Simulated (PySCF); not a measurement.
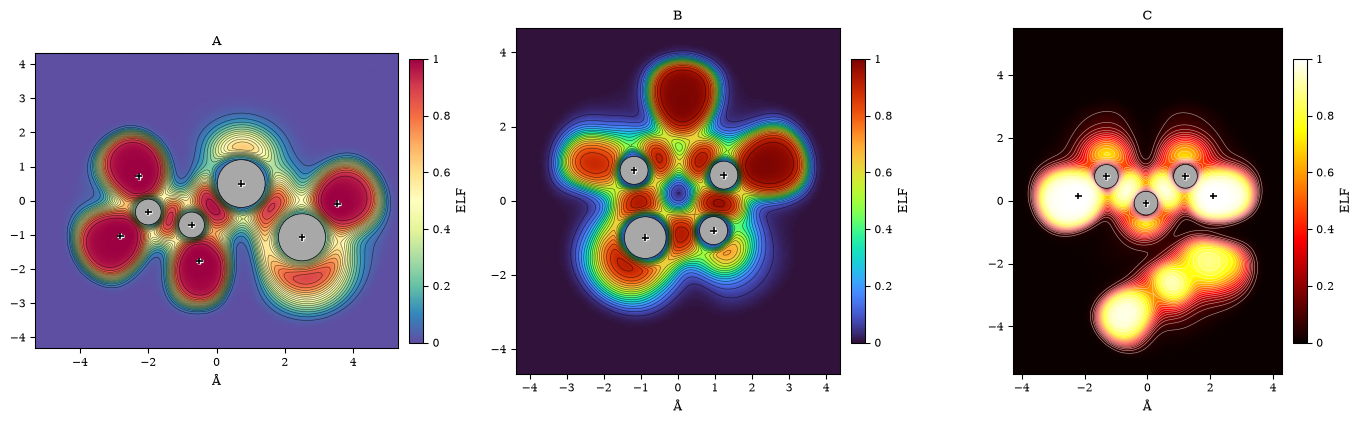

The electron localisation function of 3 systems, each on a plane through atoms (crosses mark nuclei in the plane; grey discs cover the cores).

Theory: CAM-B3LYP/def2-SVPD, SCF density, gas phase (PySCF).

System 1: C₅H₁₀SSe (SMILES CC1(C)CSC[Se]1), the plane of atoms C2, C3 and H11. Geometry: GFN2-xTB.

```xyz
17

C    -1.2502    1.3974    0.2789
C    -0.4371    0.1623   -0.0791
C    -1.3207   -0.9621   -0.5962
C     0.4041   -0.2985    1.1051
S     1.6877   -1.4519    0.5460
C     2.3726   -0.2680   -0.6244
Se    0.8818    0.6509   -1.5485
H    -0.6002    2.2085    0.6028
H    -1.8176    1.7353   -0.5865
H    -1.9474    1.1672    1.0832
H    -0.7203   -1.8420   -0.8213
H    -2.0635   -1.2314    0.1537
H    -1.8369   -0.6523   -1.5029
H    -0.2088   -0.8285    1.8332
H     0.8992    0.5435    1.5937
H     2.9820   -0.7937   -1.3558
H     2.9683    0.4751   -0.0921
```

System 2: C₂H₁₀SeSi₃ (SMILES C=C[Si]([SiH3])([SiH3])[SeH]), the plane of atoms C2, C1 and H8. Geometry: GFN2-xTB.

```yaml
atoms:
  - { symbol: C, position_ang: [1.9162, -1.5067, -0.6347] }
  - { symbol: C, position_ang: [1.0618, -1.3429, 0.3618] }
  - { symbol: Si, position_ang: [-0.2708, -0.0008, 0.3893] }
  - { symbol: Si, position_ang: [-1.8740, -0.4339, -1.2748] }
  - { symbol: Si, position_ang: [0.7365, 2.1180, 0.5394] }
  - { symbol: Se, position_ang: [-1.2452, -0.5037, 2.4958] }
  - { symbol: H, position_ang: [2.6704, -2.2782, -0.6368] }
  - { symbol: H, position_ang: [1.8978, -0.8684, -1.5042] }
  - { symbol: H, position_ang: [1.1179, -2.0110, 1.2145] }
  - { symbol: H, position_ang: [-1.2237, -0.2554, -2.5748] }
  - { symbol: H, position_ang: [-2.9753, 0.5301, -1.1888] }
  - { symbol: H, position_ang: [-2.4556, -1.7754, -1.2344] }
  - { symbol: H, position_ang: [1.4514, 2.3582, -0.7159] }
  - { symbol: H, position_ang: [-0.2836, 3.1617, 0.6800] }
  - { symbol: H, position_ang: [1.6845, 2.2754, 1.6423] }
  - { symbol: H, position_ang: [-2.2157, 0.5421, 2.4297] }
```

System 3: C₅H₈CuNS, the plane of atoms C3, S2 and C6. Geometry: PBE0-D3(BJ)/def2-SVP.

```json
{"atom": "Cu", "x (Å)": "1.0351", "y (Å)": "-1.0986", "z (Å)": "-1.7940"}
{"atom": "S", "x (Å)": "1.0544", "y (Å)": "-1.1058", "z (Å)": "0.4365"}
{"atom": "C", "x (Å)": "-0.7688", "y (Å)": "-1.1541", "z (Å)": "0.7598"}
{"atom": "C", "x (Å)": "-1.1632", "y (Å)": "0.2543", "z (Å)": "1.1966"}
{"atom": "C", "x (Å)": "-0.2325", "y (Å)": "1.2355", "z (Å)": "0.4946"}
{"atom": "C", "x (Å)": "1.1733", "y (Å)": "0.7074", "z (Å)": "0.7177"}
{"atom": "H", "x (Å)": "-0.9588", "y (Å)": "-1.9153", "z (Å)": "1.5283"}
{"atom": "H", "x (Å)": "-1.2692", "y (Å)": "-1.4601", "z (Å)": "-0.1686"}
{"atom": "H", "x (Å)": "-2.2224", "y (Å)": "0.4457", "z (Å)": "0.9683"}
{"atom": "H", "x (Å)": "-1.0409", "y (Å)": "0.3505", "z (Å)": "2.2877"}
{"atom": "H", "x (Å)": "-0.4488", "y (Å)": "1.2640", "z (Å)": "-0.5870"}
{"atom": "H", "x (Å)": "-0.3374", "y (Å)": "2.2602", "z (Å)": "0.8830"}
{"atom": "H", "x (Å)": "1.9254", "y (Å)": "1.1185", "z (Å)": "0.0312"}
{"atom": "H", "x (Å)": "1.5145", "y (Å)": "0.8630", "z (Å)": "1.7523"}
{"atom": "C", "x (Å)": "0.9085", "y (Å)": "-0.9529", "z (Å)": "-3.6427"}
{"atom": "N", "x (Å)": "0.7964", "y (Å)": "-0.8464", "z (Å)": "-4.7973"}
```

### Match each panel to its system.

Panel A is system 2, C₂H₁₀SeSi₃: the plane holds C, Si, Se and H. C–C (1.32 Å): the ELF peaks at about 0.90 between the atoms (a short, multiple covalent bond). Panel B is system 3, C₅H₈CuNS: the plane holds S and C. C–C (1.53 Å): the ELF peaks at about 0.95 between the atoms: a shared electron pair. Panel C is system 1, C₅H₁₀SSe: the plane holds C and H. C–C (1.52 Å): the ELF peaks at about 0.95 between the atoms, as expected for localised, covalent bonding.

Run times: 3 timed runs behind this (TDDFT CAM-B3LYP/def2-SVPD; inputs of 16 to 17 atoms) took 76 s to 8.8 min of wall time each, on one thread of Arm Neoverse V1. The hosts were shared with other jobs, which can slow a run.
